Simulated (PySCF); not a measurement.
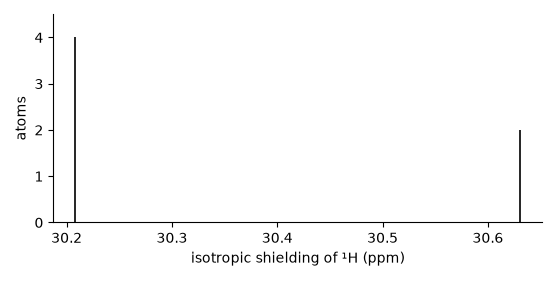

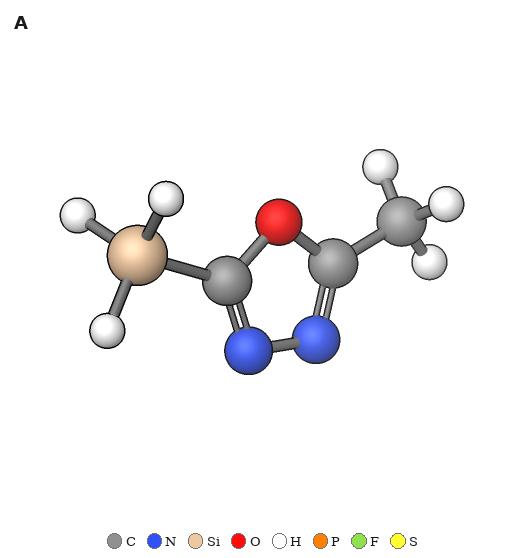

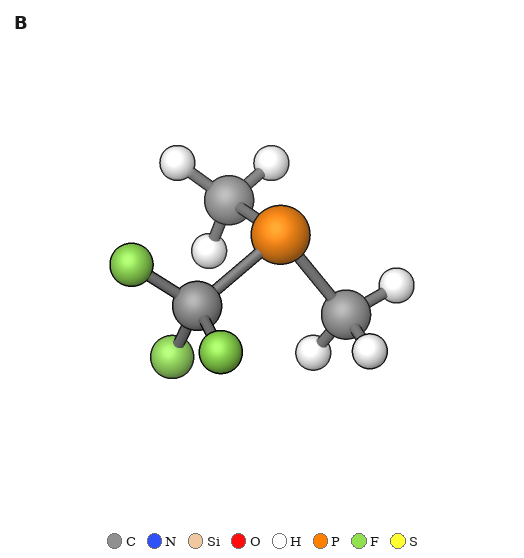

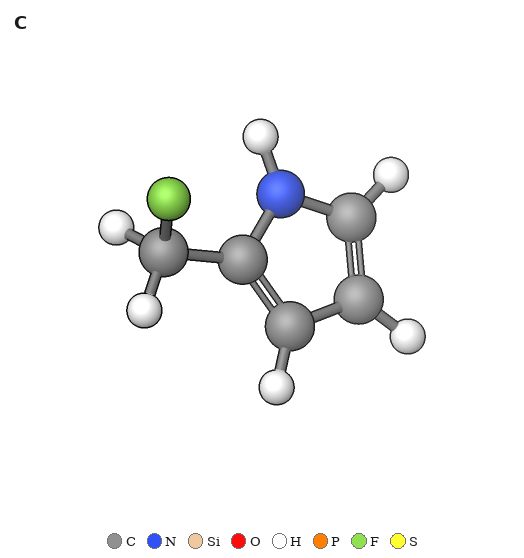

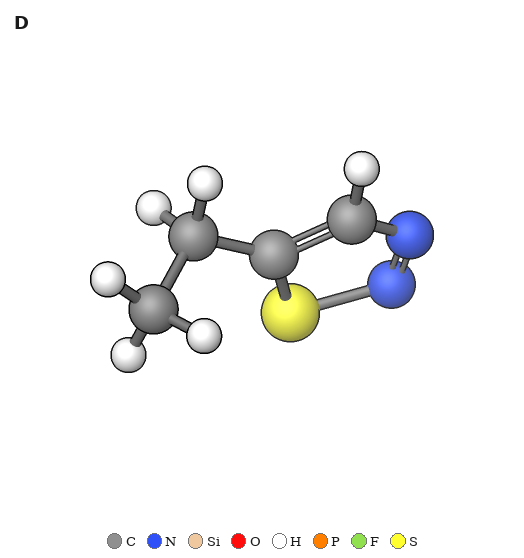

The sticks are computed shieldings of one of the molecules, for one fixed geometry (GFN2-xTB) with near-equal lines merged to their mean. Low shielding means a high chemical shift. Method: GIAO PBE0/pcSseg-1 NMR shielding, non-relativistic, gas phase (PySCF 2.14.0).

Which molecule gives this pattern?

Answer. B, `CP(C)C(F)(F)F`. Its 6 H atoms give lines at 30.21 (4 atoms), 30.63 (2 atoms) ppm.

The geometry is semi-empirical. Around P, Si such bond lengths and angles can be off by a tenth of an ångström or more and by several degrees, and values that hang on the shape move with them.

Timing: 4 timed runs behind this (PBE0/pcSseg-1 NMR shielding; inputs of 13 atoms) needed 46 to 61 s of wall time each, on one thread (processor not recorded).
